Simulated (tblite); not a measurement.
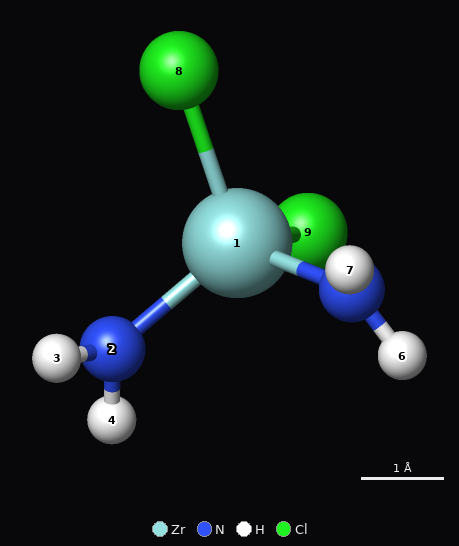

**Figure 1.** The starting structure (ball-and-stick view, seen at a tilt; atoms are numbered from 1 in the order of the input). Sticks mark near contacts. Bond lengths as drawn: Cl–Zr 2.29 Å, H–N 1.02 to 1.03 Å and N–Zr 2.00 Å.

Molecular dynamics, with input and output: ZrN2H4Cl2

The run: molecular dynamics of ZrN2H4Cl2 (Zr(NH2)2Cl2). Method and program: GFN2-xTB, R-SCC (tblite 0.8.0).

The geometry comes from this level: GFN2-xTB.

**What the program printed**
```
Time[ps]      Etot[eV]     Epot[eV]     Ekin[eV]    T[K]
0.0000        -509.0870    -509.2639       0.1769   152.1
0.0030        -509.0829    -509.2058       0.1229   105.7
0.0060        -509.0839    -509.1957       0.1119    96.2
0.0090        -509.0850    -509.2210       0.1360   116.9
0.0120        -509.0827    -509.2010       0.1183   101.7
0.0150        -509.0858    -509.2002       0.1143    98.3
0.0180        -509.0826    -509.1563       0.0737    63.4
0.0210        -509.0856    -509.2109       0.1253   107.7
0.0240        -509.0857    -509.2027       0.1170   100.6
0.0270        -509.0824    -509.1418       0.0593    51.0
0.0300        -509.0862    -509.1927       0.1066    91.6
0.0330        -509.0832    -509.1790       0.0958    82.4
0.0360        -509.0846    -509.1721       0.0875    75.2
0.0390        -509.0839    -509.1444       0.0605    52.0
0.0420        -509.0831    -509.1498       0.0667    57.3
0.0450        -509.0866    -509.1899       0.1033    88.8
0.0480        -509.0824    -509.1170       0.0346    29.7
0.0510        -509.0859    -509.1482       0.0623    53.6
0.0540        -509.0848    -509.1589       0.0741    63.7
0.0570        -509.0836    -509.1485       0.0649    55.8
0.0600        -509.0854    -509.1524       0.0670    57.6
Potential energy: -49125.735470 kJ/mol
Dipole: 3.7708 D
Charges: [ 1.0919 -0.5145  0.1751  0.1786 -0.517   0.1817  0.1782 -0.3921 -0.3819]
Final positions (angstrom):
Zr    -0.588870     0.041479    -0.408533
N     -0.428798    -0.043309     1.574314
H     -1.037522     0.517619     2.220820
H     -0.289488    -0.908302     2.125581
N      1.295797    -0.108459    -1.044361
H      2.029176    -0.657481    -0.595629
H      1.785757     0.718641    -1.396885
Cl    -1.615167     1.968561    -1.082846
Cl    -1.726921    -1.860610    -1.056829
```

**Trajectory as extended XYZ (Å, eV, eV/Å), 21 frames, from step=0 to step=60**
```
9
Properties=species:S:1:pos:R:3:forces:R:3 step=0 time_fs=0.0 energy=-509.26393 temperature=152.1
Zr   -0.5573    0.0187   -0.3651    0.0044   0.0028  -0.0054
N    -0.5081   -0.0138    1.6372    0.0060   0.0093   0.0139
H    -0.1995    0.7587    2.2359   -0.0024  -0.0081  -0.0070
H    -0.4320   -0.8748    2.1883   -0.0029  -0.0012  -0.0013
N     1.3003   -0.0122   -1.1152    0.0036  -0.0150   0.0020
H     1.9377   -0.8144   -1.0900   -0.0078   0.0115   0.0007
H     1.8724    0.8274   -1.2505    0.0014   0.0047  -0.0015
Cl   -1.6414    1.8872   -1.1317    0.0006  -0.0010   0.0000
Cl   -1.7720   -1.7767   -1.1089   -0.0029  -0.0030  -0.0014
9
Properties=species:S:1:pos:R:3:forces:R:3 step=3 time_fs=3.0 energy=-509.20585 temperature=105.7
Zr   -0.5609    0.0181   -0.3684    0.1308   0.0939   0.1338
N    -0.4962   -0.0162    1.6465   -0.4772  -0.2909  -1.9032
H    -0.2794    0.7628    2.2160    0.3526   0.9243   1.0341
H    -0.4437   -0.8853    2.1395    0.1161  -0.6409   0.7089
N     1.3065   -0.0179   -1.1156   -0.0099  -0.0908   0.0537
H     1.9366   -0.8332   -1.0266   -0.0906   0.4098  -0.0596
H     1.8636    0.8383   -1.2565   -0.0017  -0.3166   0.0438
Cl   -1.6412    1.8946   -1.1300    0.0187  -0.0340   0.0110
Cl   -1.7671   -1.7790   -1.1053   -0.0389  -0.0548  -0.0225
9
Properties=species:S:1:pos:R:3:forces:R:3 step=6 time_fs=6.0 energy=-509.19573 temperature=96.2
Zr   -0.5644    0.0176   -0.3716    0.2449   0.1953   0.2477
N    -0.4866   -0.0197    1.6463   -0.0064   0.3400  -0.0888
H    -0.3353    0.8195    2.2646   -0.0955  -1.1663  -0.3305
H    -0.4467   -0.9331    2.1414    0.0621   0.8002   0.1152
N     1.3123   -0.0242   -1.1157   -0.6340  -0.0417   0.0855
H     1.9310   -0.8224   -0.9676    0.2427   0.0423  -0.0234
H     1.8566    0.8267   -1.2595    0.2344  -0.0006   0.0005
Cl   -1.6410    1.9020   -1.1284    0.0299  -0.0664   0.0264
Cl   -1.7624   -1.7814   -1.1017   -0.0782  -0.1028  -0.0326
9
Properties=species:S:1:pos:R:3:forces:R:3 step=9 time_fs=9.0 energy=-509.22095 temperature=116.9
Zr   -0.5677    0.0173   -0.3745    0.3109   0.2699   0.2928
N    -0.4774   -0.0215    1.6445   -0.0435   0.1776   0.0439
H    -0.3954    0.7940    2.2950   -0.0278  -0.8514  -0.3672
H    -0.4442   -0.9244    2.1571    0.0184   0.6467  -0.0141
N     1.3145   -0.0307   -1.1152   -0.5913  -0.0138   0.0659
H     1.9438   -0.8060   -0.9106    0.2274  -0.0827   0.0065
H     1.8676    0.8134   -1.2622    0.1751   0.0958  -0.0062
Cl   -1.6407    1.9092   -1.1267    0.0425  -0.1058   0.0322
Cl   -1.7578   -1.7841   -1.0981   -0.1115  -0.1363  -0.0539
9
Properties=species:S:1:pos:R:3:forces:R:3 step=12 time_fs=12.0 energy=-509.20096 temperature=101.7
Zr   -0.5707    0.0172   -0.3772    0.3471   0.3207   0.2925
N    -0.4685   -0.0225    1.6420   -0.1336  -0.4164  -1.4841
H    -0.4579    0.7107    2.3048    0.0387   1.2926   0.8449
H    -0.4396   -0.8712    2.1759    0.0353  -0.8947   0.3487
N     1.3135   -0.0373   -1.1143    0.2384  -0.0598   0.1123
H     1.9727   -0.7933   -0.8542   -0.2463   0.2320  -0.1048
H     1.8914    0.8055   -1.2649   -0.1988  -0.1710   0.0411
Cl   -1.6403    1.9161   -1.1249    0.0562  -0.1462   0.0301
Cl   -1.7536   -1.7871   -1.0947   -0.1370  -0.1572  -0.0806
9
Properties=species:S:1:pos:R:3:forces:R:3 step=15 time_fs=15.0 energy=-509.20018 temperature=98.3
Zr   -0.5733    0.0174   -0.3796    0.3578   0.3685   0.2844
N    -0.4604   -0.0253    1.6327   -0.1318   0.0557   0.7726
H    -0.5179    0.7082    2.3626    0.0353   0.0913  -0.6208
H    -0.4322   -0.8757    2.2149    0.0302  -0.1685  -0.4232
N     1.3135   -0.0443   -1.1127    0.2511  -0.0314   0.1152
H     1.9841   -0.7652   -0.8056   -0.2231  -0.0442  -0.0461
H     1.9006    0.7867   -1.2649   -0.2240   0.0780  -0.0296
Cl   -1.6398    1.9227   -1.1230    0.0639  -0.1781   0.0364
Cl   -1.7496   -1.7905   -1.0915   -0.1595  -0.1713  -0.0889
9
Properties=species:S:1:pos:R:3:forces:R:3 step=18 time_fs=18.0 energy=-509.15630 temperature=63.4
Zr   -0.5756    0.0180   -0.3817    0.3567   0.3882   0.2670
N    -0.4531   -0.0281    1.6272   -0.2453   0.0997   1.7491
H    -0.5738    0.7211    2.3764    0.1571  -0.5989  -1.2233
H    -0.4223   -0.8972    2.2212    0.0222   0.4822  -0.7962
N     1.3148   -0.0515   -1.1105   -0.1819   0.0319   0.0601
H     1.9783   -0.7416   -0.7601    0.0586  -0.3912   0.0953
H     1.8920    0.7753   -1.2677   -0.0641   0.3652  -0.1081
Cl   -1.6391    1.9288   -1.1211    0.0695  -0.1995   0.0454
Cl   -1.7461   -1.7943   -1.0885   -0.1730  -0.1776  -0.0893
9
Properties=species:S:1:pos:R:3:forces:R:3 step=21 time_fs=21.0 energy=-509.21092 temperature=107.7
Zr   -0.5776    0.0189   -0.3836    0.3682   0.3718   0.2524
N    -0.4472   -0.0304    1.6308   -0.0120  -0.2684  -0.8051
H    -0.6190    0.6967    2.3003   -0.1210   0.7821   0.4199
H    -0.4100   -0.8890    2.1681    0.0598  -0.5149   0.1204
N     1.3154   -0.0585   -1.1078    0.0889   0.0276   0.1520
H     1.9736   -0.7456   -0.7092   -0.1304   0.0402  -0.0986
H     1.8756    0.7897   -1.2783   -0.1587  -0.0539   0.0003
Cl   -1.6382    1.9345   -1.1190    0.0770  -0.2098   0.0490
Cl   -1.7429   -1.7985   -1.0858   -0.1719  -0.1746  -0.0903
9
Properties=species:S:1:pos:R:3:forces:R:3 step=24 time_fs=24.0 energy=-509.20273 temperature=100.6
Zr   -0.5792    0.0203   -0.3852    0.3627   0.3412   0.2291
N    -0.4414   -0.0341    1.6306    0.0505   0.0018  -1.2782
H    -0.6732    0.7266    2.2489   -0.1139   0.3138   0.5389
H    -0.3934   -0.9166    2.1210   -0.0171  -0.3094   0.4626
N     1.3163   -0.0653   -1.1041   -0.0546  -0.0026   0.1828
H     1.9596   -0.7479   -0.6659   -0.0876   0.2697  -0.1980
H     1.8471    0.8014   -1.2891   -0.0545  -0.2426   0.0817
Cl   -1.6372    1.9396   -1.1168    0.0792  -0.2098   0.0574
Cl   -1.7402   -1.8032   -1.0832   -0.1647  -0.1620  -0.0764
9
Properties=species:S:1:pos:R:3:forces:R:3 step=27 time_fs=27.0 energy=-509.14176 temperature=51.0
Zr   -0.5804    0.0219   -0.3866    0.3152   0.2925   0.1808
N    -0.4355   -0.0379    1.6232   -0.2663   0.3650   0.1044
H    -0.7336    0.7766    2.2382    0.3693  -1.3313  -0.4137
H    -0.3789   -0.9629    2.1084   -0.1820   0.9779   0.0467
N     1.3166   -0.0721   -1.0995   -0.7560  -0.0111   0.0225
H     1.9410   -0.7312   -0.6372    0.3421  -0.0599   0.0336
H     1.8155    0.7963   -1.2940    0.2583   0.1083   0.0169
Cl   -1.6359    1.9442   -1.1145    0.0750  -0.2051   0.0648
Cl   -1.7379   -1.8083   -1.0809   -0.1556  -0.1365  -0.0559
9
Properties=species:S:1:pos:R:3:forces:R:3 step=30 time_fs=30.0 energy=-509.19273 temperature=91.6
Zr   -0.5814    0.0238   -0.3879    0.2506   0.2166   0.0669
N    -0.4309   -0.0396    1.6155   -0.0022   0.0510  -0.6528
H    -0.7678    0.7300    2.2026    0.0323  -0.2916   0.2585
H    -0.3785   -0.9392    2.1046   -0.1172   0.2708   0.2707
N     1.3127   -0.0790   -1.0946   -0.5163   0.0152   0.0396
H     1.9478   -0.7163   -0.6079    0.2285   0.0210  -0.0291
H     1.8034    0.7969   -1.2968    0.1872   0.0148   0.0310
Cl   -1.6345    1.9484   -1.1120    0.0736  -0.2051   0.0608
Cl   -1.7360   -1.8136   -1.0786   -0.1366  -0.0927  -0.0456
9
Properties=species:S:1:pos:R:3:forces:R:3 step=33 time_fs=33.0 energy=-509.17897 temperature=82.4
Zr   -0.5821    0.0259   -0.3891    0.1581   0.1366  -0.0733
N    -0.4263   -0.0412    1.6034    0.3300  -0.1951  -1.2447
H    -0.8025    0.6638    2.1918   -0.4897   1.0327   0.8617
H    -0.3872   -0.8965    2.1250    0.0674  -0.7934   0.4580
N     1.3058   -0.0858   -1.0894    0.2581   0.0852   0.1698
H     1.9721   -0.6987   -0.5823   -0.1902   0.2310  -0.2471
H     1.8059    0.7975   -1.2968   -0.0894  -0.2542   0.0609
Cl   -1.6329    1.9520   -1.1094    0.0702  -0.2041   0.0506
Cl   -1.7344   -1.8193   -1.0765   -0.1146  -0.0386  -0.0360
9
Properties=species:S:1:pos:R:3:forces:R:3 step=36 time_fs=36.0 energy=-509.17206 temperature=75.2
Zr   -0.5827    0.0281   -0.3903    0.0261   0.0619  -0.2181
N    -0.4203   -0.0435    1.5858   -0.6141   0.1643   1.5647
H    -0.8664    0.6624    2.2355    0.4294  -0.4081  -0.7614
H    -0.3914   -0.9038    2.1745    0.1145   0.2888  -0.5506
N     1.3001   -0.0920   -1.0833    0.2339   0.1388   0.0563
H     1.9841   -0.6656   -0.5746   -0.0666  -0.1494  -0.0286
H     1.8029    0.7808   -1.2928   -0.0840   0.0824  -0.0891
Cl   -1.6311    1.9551   -1.1066    0.0583  -0.1944   0.0436
Cl   -1.7331   -1.8250   -1.0745   -0.0976   0.0157  -0.0169
9
Properties=species:S:1:pos:R:3:forces:R:3 step=39 time_fs=39.0 energy=-509.14443 temperature=52.0
Zr   -0.5833    0.0304   -0.3918   -0.0620  -0.0260  -0.3139
N    -0.4178   -0.0451    1.5765   -0.7024   0.0843   1.8887
H    -0.9005    0.6385    2.2258    0.4536  -0.2810  -0.8245
H    -0.3854   -0.8955    2.1835    0.1791   0.2499  -0.6837
N     1.2958   -0.0974   -1.0769    0.1276   0.1766  -0.0635
H     1.9907   -0.6444   -0.5697    0.0814  -0.3941   0.1454
H     1.7929    0.7705   -1.2962   -0.0452   0.2992  -0.1822
Cl   -1.6292    1.9577   -1.1038    0.0447  -0.1766   0.0344
Cl   -1.7320   -1.8307   -1.0725   -0.0768   0.0679  -0.0006
9
Properties=species:S:1:pos:R:3:forces:R:3 step=42 time_fs=42.0 energy=-509.14977 temperature=57.3
Zr   -0.5839    0.0327   -0.3935   -0.0781  -0.1222  -0.3140
N    -0.4189   -0.0462    1.5775    0.2920  -0.1690  -0.5005
H    -0.9042    0.6010    2.1572   -0.6327   1.1768   0.6642
H    -0.3639   -0.8750    2.1418    0.2390  -0.9402   0.2509
N     1.2927   -0.1017   -1.0707    0.6086   0.2197   0.0308
H     2.0003   -0.6524   -0.5558   -0.2454  -0.0060  -0.1369
H     1.7776    0.7809   -1.3134   -0.1643  -0.1239  -0.0289
Cl   -1.6271    1.9600   -1.1008    0.0310  -0.1492   0.0227
Cl   -1.7311   -1.8361   -1.0705   -0.0501   0.1140   0.0116
9
Properties=species:S:1:pos:R:3:forces:R:3 step=45 time_fs=45.0 energy=-509.18989 temperature=88.8
Zr   -0.5846    0.0348   -0.3956   -0.0846  -0.2088  -0.2680
N    -0.4192   -0.0481    1.5772   -0.1022   0.0986   0.1319
H    -0.9471    0.6414    2.1277    0.0459  -0.1007   0.1594
H    -0.3244   -0.9171    2.1118   -0.0525   0.0726   0.0650
N     1.2930   -0.1047   -1.0644    0.3340   0.1809  -0.0383
H     1.9923   -0.6631   -0.5515   -0.1148   0.1057  -0.1440
H     1.7502    0.7835   -1.3337   -0.0064  -0.1874   0.0470
Cl   -1.6250    1.9618   -1.0978    0.0101  -0.1107   0.0160
Cl   -1.7303   -1.8414   -1.0685   -0.0294   0.1498   0.0309
9
Properties=species:S:1:pos:R:3:forces:R:3 step=48 time_fs=48.0 energy=-509.11697 temperature=29.7
Zr   -0.5853    0.0368   -0.3979   -0.0770  -0.2857  -0.1992
N    -0.4199   -0.0494    1.5775   -0.4707   0.3061   0.6670
H    -0.9884    0.6778    2.1153    0.7008  -1.1888  -0.2755
H    -0.2894   -0.9557    2.0886   -0.3408   0.9505  -0.1192
N     1.2950   -0.1066   -1.0584   -0.4425   0.0722  -0.2054
H     1.9771   -0.6674   -0.5576    0.3517  -0.1152   0.1096
H     1.7234    0.7731   -1.3512    0.3070   0.1521  -0.0315
Cl   -1.6229    1.9634   -1.0948   -0.0137  -0.0714   0.0064
Cl   -1.7296   -1.8462   -1.0664   -0.0147   0.1800   0.0477
9
Properties=species:S:1:pos:R:3:forces:R:3 step=51 time_fs=51.0 energy=-509.14818 temperature=53.6
Zr   -0.5862    0.0385   -0.4003   -0.0388  -0.3469  -0.1493
N    -0.4230   -0.0489    1.5808    0.2553   0.2309  -0.9287
H    -0.9801    0.6274    2.0882   -0.2570   0.0720   0.6569
H    -0.2802   -0.9268    2.0611   -0.1356  -0.2354   0.5253
N     1.2949   -0.1080   -1.0535   -0.1771   0.0382  -0.1304
H     1.9867   -0.6777   -0.5578    0.1252   0.1262  -0.0716
H     1.7204    0.7714   -1.3700    0.2572  -0.0524   0.0555
Cl   -1.6208    1.9648   -1.0917   -0.0314  -0.0441  -0.0100
Cl   -1.7290   -1.8507   -1.0642    0.0022   0.2113   0.0525
9
Properties=species:S:1:pos:R:3:forces:R:3 step=54 time_fs=54.0 energy=-509.15887 temperature=63.7
Zr   -0.5870    0.0399   -0.4030   -0.0260  -0.3812  -0.1122
N    -0.4248   -0.0472    1.5791    0.4019   0.0055  -0.9728
H    -0.9914    0.5797    2.1139   -0.5746   0.5835   0.7826
H    -0.2829   -0.9125    2.0741    0.0321  -0.5281   0.4484
N     1.2937   -0.1091   -1.0495    0.3377   0.1408  -0.1086
H     2.0069   -0.6781   -0.5636   -0.1723   0.2529  -0.1980
H     1.7384    0.7651   -1.3841    0.0397  -0.2876   0.1354
Cl   -1.6188    1.9661   -1.0887   -0.0497  -0.0226  -0.0282
Cl   -1.7283   -1.8546   -1.0619    0.0111   0.2367   0.0534
9
Properties=species:S:1:pos:R:3:forces:R:3 step=57 time_fs=57.0 energy=-509.14851 temperature=55.8
Zr   -0.5879    0.0409   -0.4057   -0.0394  -0.3967  -0.0769
N    -0.4247   -0.0453    1.5727   -0.7688   0.0131   1.5260
H    -1.0396    0.5693    2.1940    0.7170  -0.6263  -0.7526
H    -0.2849   -0.9324    2.1189   -0.0593   0.6615  -0.5316
N     1.2943   -0.1093   -1.0463    0.1245   0.1916  -0.2306
H     2.0163   -0.6610   -0.5832    0.0689  -0.1871   0.1057
H     1.7614    0.7386   -1.3886    0.0193   0.0943  -0.0531
Cl   -1.6169    1.9673   -1.0857   -0.0711  -0.0034  -0.0430
Cl   -1.7276   -1.8579   -1.0594    0.0089   0.2531   0.0560
9
Properties=species:S:1:pos:R:3:forces:R:3 step=60 time_fs=60.0 energy=-509.15236 temperature=57.6
Zr   -0.5889    0.0415   -0.4085    0.0099  -0.4033  -0.0067
N    -0.4288   -0.0433    1.5743   -0.6739   0.0365   1.2693
H    -1.0375    0.5176    2.2208    0.3711  -0.0410  -0.6361
H    -0.2895   -0.9083    2.1256    0.1881   0.0424  -0.4354
N     1.2958   -0.1085   -1.0444    0.2452   0.1283  -0.2043
H     2.0292   -0.6575   -0.5956   -0.0132  -0.2963   0.1620
H     1.7858    0.7186   -1.3969   -0.0482   0.2601  -0.1412
Cl   -1.6152    1.9686   -1.0829   -0.0873   0.0106  -0.0596
Cl   -1.7269   -1.8606   -1.0568    0.0082   0.2627   0.0518
```

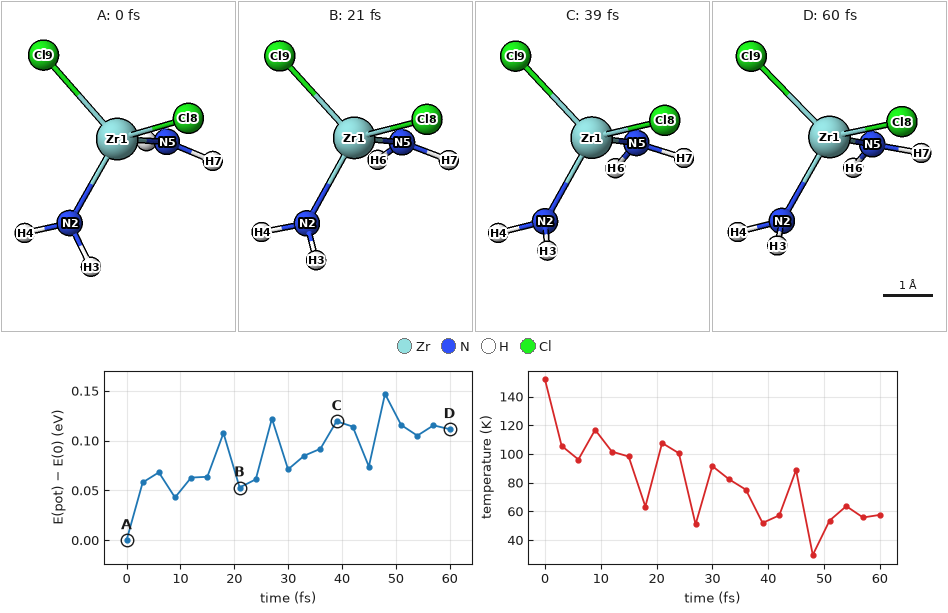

**Figure 2.** Frames of the molecular dynamics (ball-and-stick, seen at a tilt) above the curves, on which the letters mark them. The trajectory kept here has 21 frames over 60 fs. The temperature starts at 152 K, ranges from 30 to 152 K and averages 64 K over the second half. The potential energy ends 0.112 eV above its first value. After an unweighted best fit of the last frame on the first, the root-mean-square displacement is 0.32 Å, and H3 has moved furthest (0.63 Å).

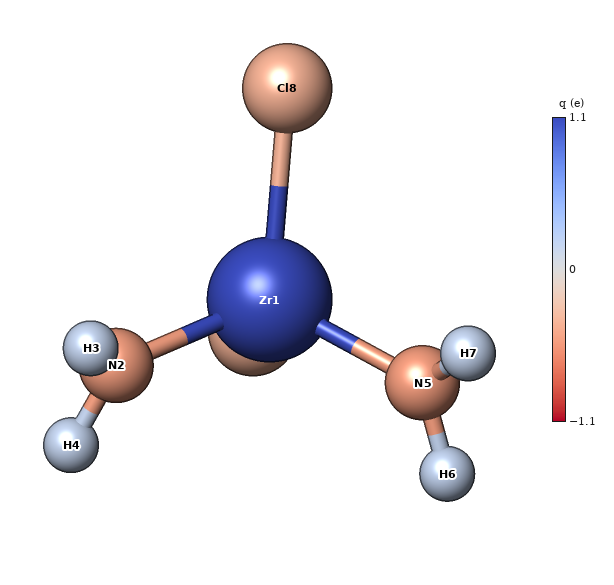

**Figure 3.** Mulliken charges, as the colour of each atom (ball-and-stick view, seen at a tilt; atoms are numbered from 1 in the order of the input). By element: Zr +1.09, N −0.52 to −0.51, H +0.18 and Cl −0.39 to −0.38 e.

The run was set up as follows.

**Input (xtb_job.py)**
```python
# GFN2-xTB molecular dynamics with ASE
import json
import numpy as np
from ase.io import read
from tblite.ase import TBLite
from ase.units import kJ, mol as mol_
from ase.units import Debye
from ase import units
from ase.md.velocitydistribution import MaxwellBoltzmannDistribution, Stationary, ZeroRotation
from ase.md.verlet import VelocityVerlet

atoms = read("geom.xyz")
start = atoms.get_positions()

atoms.calc = TBLite(method="GFN2-xTB", charge=0, verbosity=0)
MaxwellBoltzmannDistribution(atoms, temperature_K=300, rng=np.random.default_rng(692))
Stationary(atoms)
ZeroRotation(atoms)
dyn = VelocityVerlet(atoms, timestep=1.0 * units.fs, trajectory="md.traj", logfile="-", loginterval=3)
dyn.run(60)
print(f"Potential energy: {atoms.get_potential_energy() / (kJ / mol_):.6f} kJ/mol")
print(f"Dipole: {np.linalg.norm(atoms.get_dipole_moment()) / Debye:.4f} D")
print("Charges:", np.round(atoms.get_charges(), 4))
print("Final positions (angstrom):")
for a in atoms:
    print(f"{a.symbol:<2} {a.x:12.6f} {a.y:12.6f} {a.z:12.6f}")
json.dump(dict(energy=atoms.get_potential_energy(), forces=atoms.get_forces().tolist(), dipole=atoms.get_dipole_moment().tolist(), charges=atoms.get_charges().tolist(),
               symbols=atoms.get_chemical_symbols(), start=start.tolist(), final=atoms.positions.tolist()), open("results.json", "w"))
```

**File geom.xyz**
```
9

Zr    -0.557320     0.018680    -0.365100
N     -0.508130    -0.013810     1.637220
H     -0.199540     0.758720     2.235890
H     -0.432040    -0.874820     2.188270
N      1.300310    -0.012190    -1.115240
H      1.937690    -0.814430    -1.089960
H      1.872390     0.827360    -1.250480
Cl    -1.641390     1.887210    -1.131670
Cl    -1.771960    -1.776720    -1.108940
```

Launched with:
```bash
python xtb_job.py
```

**Results in brief**

```json
{"quantity": "outcome", "value": "finished"}
{"quantity": "mean temperature over the second half", "value": "64 K"}
{"quantity": "trajectory", "value": "21 frames kept, 60 fs"}
{"quantity": "potential energy (last step)", "value": "−18.711004 hartree"}
{"quantity": "largest force (last step)", "value": "1.438 eV/Å"}
{"quantity": "dipole moment (last step)", "value": "3.77 D"}
{"quantity": "hardware", "value": "1 thread of AMD EPYC (Zen 3), 189 GiB of memory available, shared host"}
{"quantity": "wall time", "value": "2.9 s"}
{"quantity": "peak memory", "value": "0.11 GiB"}
```

Settings chosen away from the usual ones: time_step. So short a trajectory is not equilibrated.
